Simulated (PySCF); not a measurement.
# C₄H₆OSi: electronic excitations at several levels of theory, part 2 of 2

PySCF 2.14.0. Atoms count from 0. Earlier steps stand in the parts before.

### 6 Ultraviolet spectrum: B3LYP/def2-SVPD

What the job is given:

```
{"job": {"kind": "uv", "xc": "B3LYP", "basis": "def2-SVPD", "ip": true}, "charge": 0, "multiplicity": 1}
C     -2.676731     1.312731     0.949568
C     -2.105919     0.291125     0.624263
C     -1.470278    -0.918687     0.246770
C     -0.172153    -1.028207    -0.092927
O      0.669047     0.012831    -0.105284
Si     2.289887     0.012928    -0.550782
H     -3.175761     2.219109     1.236950
H     -2.070416    -1.832667     0.225923
H      0.238110    -2.007125    -0.375607
H      3.061848    -0.908574     0.335001
H      2.427833    -0.440972    -1.966640
H      2.747725     1.415026    -0.391721
```

Level: TDDFT B3LYP/def2-SVPD, vertical, gas phase, core orbitals frozen in the response.

Standard output:

```text
coarse grid: 10776 points
cycle   1  E = -520.2773134361  dE =  6.585e-01  |g| = 6.695e-01  |ddm| = 9.982e+00
cycle   2  E = -520.1231348259  dE =  1.542e-01  |g| = 1.111e+00  |ddm| = 2.860e+00
cycle   3  E = -520.3671915112  dE = -2.441e-01  |g| = 1.300e-01  |ddm| = 1.476e+00
cycle   4  E = -520.3699654104  dE = -2.774e-03  |g| = 6.521e-02  |ddm| = 3.189e-01
cycle   5  E = -520.3710643073  dE = -1.099e-03  |g| = 2.303e-02  |ddm| = 1.216e-01
cycle   6  E = -520.3712022520  dE = -1.379e-04  |g| = 3.935e-03  |ddm| = 4.484e-02
cycle   7  E = -520.3712048912  dE = -2.639e-06  |g| = 2.263e-03  |ddm| = 1.229e-02
final grid: 100200 points
cycle   8  E = -520.4579948710  dE = -1.431e-05  |g| = 6.684e-03  |ddm| = 1.269e-01
cycle   9  E = -520.4579411420  dE =  5.373e-05  |g| = 1.585e-02  |ddm| = 2.816e-02
cycle  10  E = -520.4580063762  dE = -6.523e-05  |g| = 1.094e-03  |ddm| = 1.995e-02
cycle  11  E = -520.4580066744  dE = -2.982e-07  |g| = 2.383e-04  |ddm| = 1.896e-03
cycle  12  E = -520.4580066841  dE = -9.749e-09  |g| = 1.258e-04  |ddm| = 4.703e-04
cycle  13  E = -520.4580066877  dE = -3.542e-09  |g| = 2.529e-05  |ddm| = 1.764e-04
cycle  14  E = -520.4580066878  dE = -1.514e-10  |g| = 8.559e-06  |ddm| = 6.159e-05
converged SCF energy = -520.4580066878

Static polarisability (au): isotropic 84.347, principal 57.636 76.005 119.401

Singlet excitations
state   eV       nm        f      main configurations
  1   5.0634    244.9   0.00030   H->L+1 0.96
  2   5.2516    236.1   0.41025   H->L 0.89
  3   5.3260    232.8   0.00008   H-1->L 0.97
  4   5.6919    217.8   0.00103   H->L+3 0.63, H->L+2 0.15, H->L+4 0.10
  5   6.0136    206.2   0.00348   H->L+2 0.83, H->L+3 0.14
  6   6.2923    197.0   0.00026   H->L+4 0.81, H->L+3 0.14
  7   6.5728    188.6   0.06705   H-1->L+1 0.89
  8   6.5795    188.4   0.00270   H->L+6 0.78, H->L+7 0.11
  9   6.7550    183.5   0.02889   H->L+5 0.67, H-2->L 0.10, H-1->L+1 0.08
 10   6.9272    179.0   0.04640   H->L+7 0.65, H-2->L 0.12, H->L+6 0.12

Triplet excitations (Tamm-Dancoff, eV): 3.2814 4.9081 5.0509 5.4363
Vertical ionisation energy (delta-SCF) = 8.4172 eV
```

Wall time 54 s (1 thread, shared host).

In short: HOMO -6.28 eV, LUMO -0.87 eV; lowest singlet 5.06 eV.

### 7 Ultraviolet spectrum: PBE0/def2-SVPD

Settings changed since step 6:

```diff
@@ -1,2 +1,2 @@
-{"job": {"kind": "uv", "xc": "B3LYP", "basis": "def2-SVPD", "ip": true}, "charge": 0, "multiplicity": 1}
+{"job": {"kind": "uv", "xc": "PBE0", "basis": "def2-SVPD", "ip": true}, "charge": 0, "multiplicity": 1}
 C     -2.676731     1.312731     0.949568
```

Level: TDDFT PBE0/def2-SVPD, vertical, gas phase, core orbitals frozen in the response.

Standard output:

```text
coarse grid: 10776 points
cycle   1  E = -519.8799978131  dE =  6.712e-01  |g| = 6.042e-01  |ddm| = 8.238e+00
cycle   2  E = -519.7892696471  dE =  9.073e-02  |g| = 9.144e-01  |ddm| = 2.474e+00
cycle   3  E = -519.9552596471  dE = -1.660e-01  |g| = 1.019e-01  |ddm| = 1.299e+00
cycle   4  E = -519.9569689649  dE = -1.709e-03  |g| = 4.814e-02  |ddm| = 2.495e-01
cycle   5  E = -519.9575541287  dE = -5.852e-04  |g| = 1.811e-02  |ddm| = 9.638e-02
cycle   6  E = -519.9576383738  dE = -8.425e-05  |g| = 2.566e-03  |ddm| = 3.528e-02
cycle   7  E = -519.9576399350  dE = -1.561e-06  |g| = 5.539e-04  |ddm| = 8.696e-03
final grid: 100200 points
cycle   8  E = -520.0338103219  dE = -1.464e-05  |g| = 7.452e-03  |ddm| = 1.084e-01
cycle   9  E = -520.0337913405  dE =  1.898e-05  |g| = 1.219e-02  |ddm| = 2.355e-02
cycle  10  E = -520.0338213220  dE = -2.998e-05  |g| = 1.730e-03  |ddm| = 1.452e-02
cycle  11  E = -520.0338220481  dE = -7.261e-07  |g| = 4.052e-04  |ddm| = 2.935e-03
cycle  12  E = -520.0338220856  dE = -3.745e-08  |g| = 1.179e-04  |ddm| = 6.854e-04
cycle  13  E = -520.0338220885  dE = -2.917e-09  |g| = 4.850e-05  |ddm| = 2.536e-04
cycle  14  E = -520.0338220891  dE = -6.139e-10  |g| = 1.225e-05  |ddm| = 9.466e-05
converged SCF energy = -520.0338220891

Static polarisability (au): isotropic 83.482, principal 57.155 75.223 118.069

Singlet excitations
state   eV       nm        f      main configurations
  1   5.2523    236.1   0.00054   H->L+1 0.92
  2   5.3544    231.6   0.42436   H->L 0.90
  3   5.4362    228.1   0.00005   H-1->L 0.93
  4   5.8468    212.1   0.00065   H->L+3 0.57, H->L+4 0.16, H->L+2 0.11
  5   6.3215    196.1   0.00426   H->L+2 0.85, H->L+3 0.11
  6   6.5218    190.1   0.00014   H->L+4 0.73, H->L+3 0.22
  7   6.8399    181.3   0.00266   H->L+6 0.74, H->L+7 0.12
  8   6.8446    181.1   0.11461   H-1->L+1 0.67, H->L+5 0.14, H-2->L 0.10
  9   6.9834    177.5   0.02411   H->L+5 0.40, H-1->L+1 0.30, H-2->L 0.14
 10   7.1319    173.8   0.08237   H-2->L 0.51, H->L+5 0.39

Triplet excitations (Tamm-Dancoff, eV): 3.2445 4.9783 5.1906 5.3660
Vertical ionisation energy (delta-SCF) = 8.4152 eV
```

Run time: 59 s. Hardware: 1 thread, shared host.

Key values: HOMO -6.49 eV, LUMO -0.65 eV; lowest singlet 5.25 eV.

### 8 TDDFT and polarisability: BHandHLYP/def2-SVPD

Settings changed since step 7:

```diff
@@ -1,2 +1,2 @@
-{"job": {"kind": "uv", "xc": "PBE0", "basis": "def2-SVPD", "ip": true}, "charge": 0, "multiplicity": 1}
+{"job": {"kind": "uv", "xc": "BHandHLYP", "basis": "def2-SVPD", "ip": true}, "charge": 0, "multiplicity": 1}
 C     -2.676731     1.312731     0.949568
```

With the program's defaults for keys left out, this is: TDDFT BHandHLYP/def2-SVPD, vertical, gas phase, core orbitals frozen in the response.

Standard output:

```text
coarse grid: 10776 points
cycle   1  E = -520.1626071049  dE =  7.673e-01  |g| = 5.781e-01  |ddm| = 8.098e+00
cycle   2  E = -520.1585231163  dE =  4.084e-03  |g| = 6.389e-01  |ddm| = 2.136e+00
cycle   3  E = -520.2362614781  dE = -7.774e-02  |g| = 7.144e-02  |ddm| = 9.173e-01
cycle   4  E = -520.2370567785  dE = -7.953e-04  |g| = 3.508e-02  |ddm| = 2.430e-01
cycle   5  E = -520.2373781189  dE = -3.213e-04  |g| = 1.022e-02  |ddm| = 8.498e-02
cycle   6  E = -520.2374024987  dE = -2.438e-05  |g| = 2.160e-03  |ddm| = 2.473e-02
cycle   7  E = -520.2374035028  dE = -1.004e-06  |g| = 1.162e-03  |ddm| = 7.176e-03
final grid: 100200 points
cycle   8  E = -520.2941977563  dE = -1.042e-05  |g| = 2.046e-03  |ddm| = 8.027e-02
cycle   9  E = -520.2941969122  dE =  8.441e-07  |g| = 2.792e-03  |ddm| = 9.019e-03
cycle  10  E = -520.2941988337  dE = -1.921e-06  |g| = 3.432e-04  |ddm| = 4.296e-03
cycle  11  E = -520.2941988650  dE = -3.137e-08  |g| = 1.050e-04  |ddm| = 6.447e-04
cycle  12  E = -520.2941988677  dE = -2.689e-09  |g| = 4.848e-05  |ddm| = 2.776e-04
cycle  13  E = -520.2941988683  dE = -6.113e-10  |g| = 1.111e-05  |ddm| = 7.214e-05
converged SCF energy = -520.2941988683

Static polarisability (au): isotropic 81.229, principal 56.182 73.072 114.432

Singlet excitations
state   eV       nm        f      main configurations
  1   5.4734    226.5   0.39358   H->L 0.85
  2   5.5681    222.7   0.00056   H-1->L 0.57, H->L+1 0.14
  3   5.7105    217.1   0.00075   H->L+1 0.39, H-1->L 0.32, H->L+3 0.09
  4   6.1560    201.4   0.00001   H->L+1 0.40, H->L+7 0.21, H->L+3 0.18
  5   6.8056    182.2   0.00130   H->L+2 0.64, H->L+4 0.23
  6   6.9718    177.8   0.01083   H->L+4 0.47, H->L+3 0.29, H->L+2 0.10
  7   7.1217    174.1   0.00181   H->L+3 0.31, H->L+2 0.20, H->L+4 0.19
  8   7.1683    173.0   0.35682   H-2->L 0.36, H-1->L+7 0.15, H->L 0.10
  9   7.4792    165.8   0.03789   H->L+5 0.79, H->L+7 0.14
 10   7.8026    158.9   0.04203   H->L+6 0.79

Triplet excitations (Tamm-Dancoff, eV): 3.2495 5.1548 5.3375 5.5881
Vertical ionisation energy (delta-SCF) = 8.3547 eV
```

Wall time 51 s (1 thread, shared host).

Key values: HOMO -7.40 eV, LUMO 0.38 eV; lowest singlet 5.47 eV.

### 9 Run by run: electronic excitations

Excitations and ground-state properties, with basis size and wall time:

```tsv
run	lowest singlet (eV)	brightest (eV)	f	gap (eV)	α (Å³)	μ (D)	functions	time
HF/def2-SVPD	5.54	7.35	0.533	11.08	11.65	2.10	175	12 s
LDA/def2-SVPD	4.41	5.04	0.400	3.84	13.06	1.94	175	78 s
PBE/def2-SVPD	4.46	5.06	0.387	3.89	12.87	1.89	175	2.3 min
B3LYP/def2-SVPD	5.06	5.25	0.410	5.42	12.50	1.93	175	54 s
PBE0/def2-SVPD	5.25	5.35	0.424	5.84	12.37	1.96	175	59 s
BHandHLYP/def2-SVPD	5.47	5.47	0.394	7.77	12.04	2.00	175	51 s
```

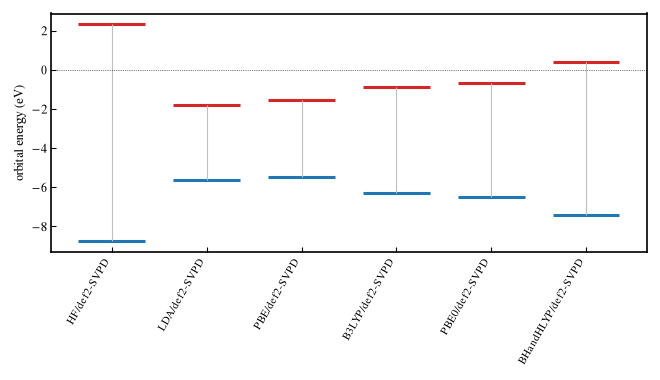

HOMO (blue) and LUMO (red) run by run.

### 10 Summary of results

The summary covers parts 1 to 2.

| quantity | value |
| --- | --- |
| rotational constants (main isotopes) | 8.44, 1.29, 1.14 GHz |
| lowest singlet (HF/def2-SVPD) | 5.54 eV (224 nm), f = 0.000 |
| brightest single state of those computed | state 5, 7.35 eV, f = 0.533 |
| lowest triplet | 2.96 eV |
| range of the lowest singlet | 4.41 to 5.54 eV |

Single values in the summary come from the first run of each kind that ended normally (HF/def2-SVPD), which need not be the best level. The optimisation took 7 steps and gained 0.158 eV; among the close pairs (by a distance rule), O4–Si5 changed most, from 1.626 to 1.681 Å. The first singlet state (HOMO−1→LUMO+2 0.35, HOMO→LUMO+11 0.12) lies at 5.54 eV and is dark; of the 10 states computed, the strongest absorption comes from state 5 at 7.35 eV. The lowest triplet lies 2.58 eV below the lowest singlet (triplets in Tamm-Dancoff, singlets in full TDDFT). The lowest singlet runs from 4.41 eV (LDA/def2-SVPD) to 5.54 eV (HF/def2-SVPD), while the orbital gap spans 3.84 to 11.08 eV: the excitation energy moves far less from run to run than the orbital gap does. The lowest state need not be the same one in every run. The runs solved for a few states only, so the brightest column depends on that window.
